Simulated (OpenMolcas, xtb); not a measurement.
A ladder of methods for B2H2F2 (SMILES FBBF)

B2H2F2 has 6 atoms, charge 0, and is taken as a singlet. As SMILES, `FBBF`. The shape is that of a GFN2-xTB optimisation. This is one conformer, not always the lowest.

Each level gives the HOMO–LUMO gap (eV). The values are calculated.

```json
{"level": "GFN0-xTB", "kind": "semi-empirical", "program": "xtb", "value (eV)": "2.84"}
{"level": "HF/def2-SVPD", "kind": "Hartree–Fock", "program": "OpenMolcas", "value (eV)": "12.80", "CPU time": "12 s"}
{"level": "SVWN5/def2-SVPD", "kind": "LDA", "program": "OpenMolcas", "value (eV)": "2.69", "CPU time": "27 s"}
{"level": "revPBE/def2-SVPD", "kind": "GGA", "program": "OpenMolcas", "value (eV)": "2.97", "CPU time": "41 s"}
{"level": "TPSS/def2-SVPD", "kind": "meta-GGA", "program": "OpenMolcas", "value (eV)": "3.32", "CPU time": "51 s"}
{"level": "BHLYP/def2-SVPD", "kind": "global hybrid", "program": "OpenMolcas", "value (eV)": "7.98", "CPU time": "34 s"}
{"level": "M06-2X/def2-SVPD", "kind": "hybrid meta-GGA", "program": "OpenMolcas", "value (eV)": "7.89", "CPU time": "48 s"}
{"level": "B2PLYP/def2-SVPD", "kind": "double hybrid", "program": "OpenMolcas", "value (eV)": "8.27", "CPU time": "28 s"}
```

The values span 2.69 to 12.80 eV. Orbital gaps aren't excitation energies, and those of double hybrids come from the SCF part alone; they tend to grow with the share of exact exchange. Times are those of the runs behind each value, whatever else they computed, on shared processors: orders of magnitude only.

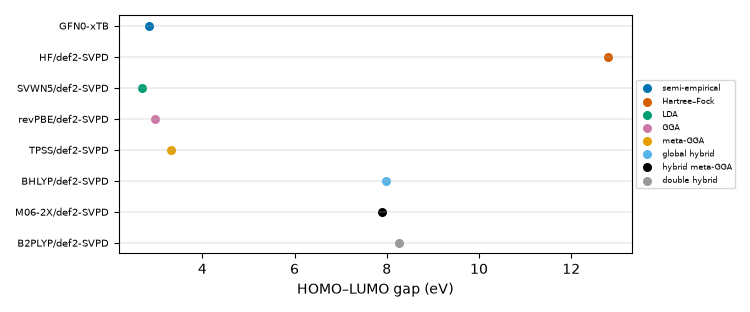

The values of the table, level by level.

Hardware for the timed runs behind this: one thread of Arm Neoverse V1. The hosts were shared with other jobs.
